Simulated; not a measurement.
CH$_{3}$BS···HBr

The calculation's input:

```
crystal:
  periodic: [false, false, false]
  atoms:
    - {symbol: B, position_ang: [-0.863393, 0.079909, 0.402350]}
    - {symbol: Br, position_ang: [0.758794, -1.163547, -2.708664]}
    - {symbol: S, position_ang: [-2.246201, -0.405060, -0.273739]}
    - {symbol: H, position_ang: [-0.451639, -0.967385, -1.963368]}
    - {symbol: C, position_ang: [0.449615, 0.529580, 1.020947]}
    - {symbol: H, position_ang: [0.286425, 0.970739, 2.007746]}
    - {symbol: H, position_ang: [0.935837, 1.274314, 0.385164]}
    - {symbol: H, position_ang: [1.130762, -0.318651, 1.129562]}
basis:
  gaussian: {orbitals: def2-TZVPP}
hamiltonian: {xc: pbe0, dispersion: d4}
output: {orbitals: {seedname: orbitals}}
```

Command:

```sh
dft run in.yaml --threads 4 --pin off --events-out ev --progress --plain --max-ram 9574MiB
```

The product side of a reaction path; geometry: PBE0-D4/def2-TZVP.

Level of theory: RKS PBE0-D4/def2-TZVPP.

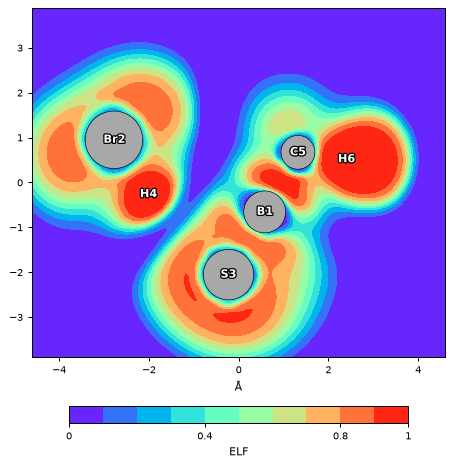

Figure 1. Electron localisation function on the plane of atoms B1, C5 and H6. Grey discs cover the atomic cores.

### Interpret the plot.

The plane passes through B, Br, S, H and C nuclei. S3···H4 (2.53 Å): the ELF dips to about 0.10 between them. C–B (1.52 Å): the ELF peaks at about 0.95 between the atoms; localised, covalent bonding. B–S (1.61 Å): the ELF peaks at about 0.90 between the atoms (localised, covalent bonding). C–H (1.09 Å): the ELF climbs to about 1 towards the hydrogen, as it does in any bond to H; an ordinary covalent bond to hydrogen. Br–H (1.43 Å): the ELF climbs to about 1 towards the hydrogen. The ELF also peaks beside S3 and Br2, away from the bonds: lone-pair regions.

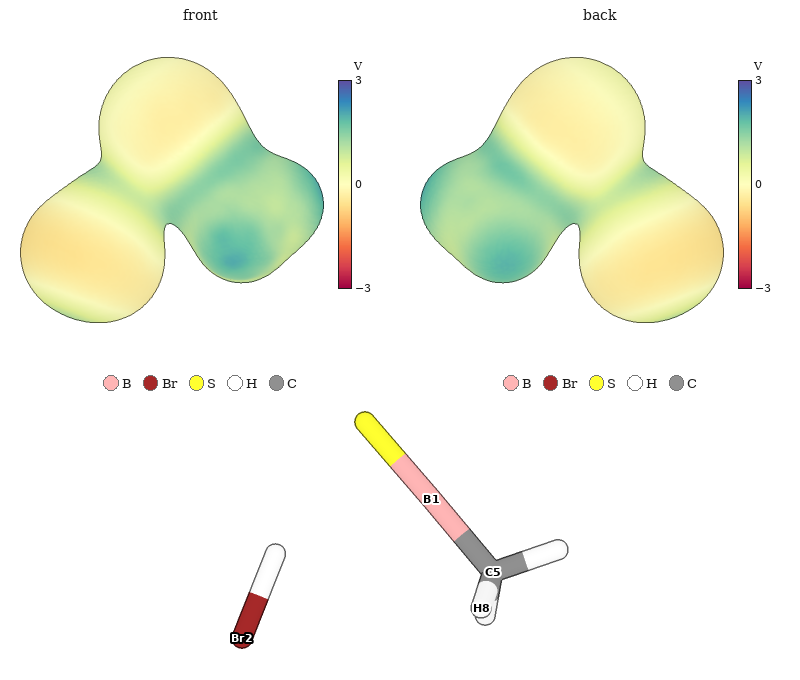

Figure 2. The electrostatic potential painted on the density surface at 0.004 e/bohr³, seen from the front and from behind; the colour scale runs from red (negative) to blue (positive). The bare structure is drawn below in the same view.

### Which sites attract a positive test charge, and which a negative one?

A positive charge is drawn to the negative regions and a negative charge to the positive ones. The most negative region (about −0.5 V, or −12 kcal/mol for a unit charge) lies over Br2, the most positive (about +2.0 V, or +46 kcal/mol for a unit charge) over H6 and H8. Br2 shows a σ-hole: about +1.1 V, or +25 kcal/mol for a unit charge at the tip opposite its bond, against about −0.4 V, or −9 kcal/mol for a unit charge on its flanks.

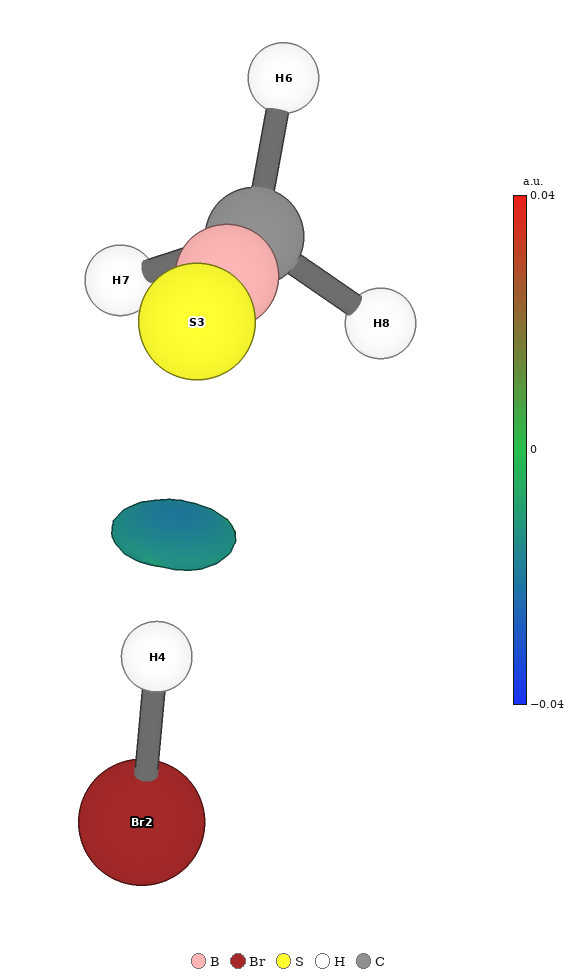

Figure 3. Non-covalent interaction (NCI) plot: the surface where the reduced density gradient is 0.5, for densities under 0.05 a.u., coloured by sign(λ₂)ρ; seen at an oblique angle.

### Identify the weak interactions.

Between H4 on one side and S3 and B1 on the other: a weakly attractive contact (blue-green).

Cost: the PBE0-D4/def2-TZVPP run behind this (8 atoms in its input) took 5.5 s (wall time) on 4 threads of Intel Xeon at 2.5 GHz. The host was shared, and the program was a development build.
